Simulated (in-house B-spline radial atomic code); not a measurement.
Radial electron density of Np⁶⁰⁺, [Ar] 3d10 4s2 4p3. Method: non-relativistic Hartree-Fock, average of configuration, point nucleus. Calculated with a radial B-spline atomic code at the basis-set limit.

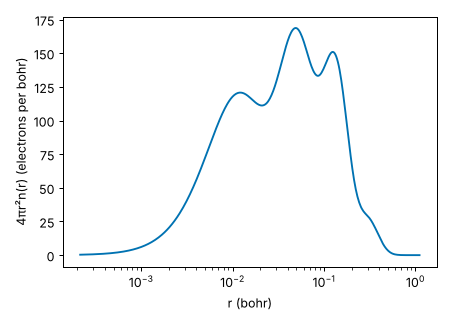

Relativity, left out here, matters for so heavy an element.

(1) Where does the curve reach its highest value, and what is the area under it (on a linear r axis)?

## Answers

(1) About 169 electrons per bohr near r = 0.049 bohr; the area is the electron count, 33.

Cost: the run behind this took 0.04 s of wall time on one thread (processor not recorded).
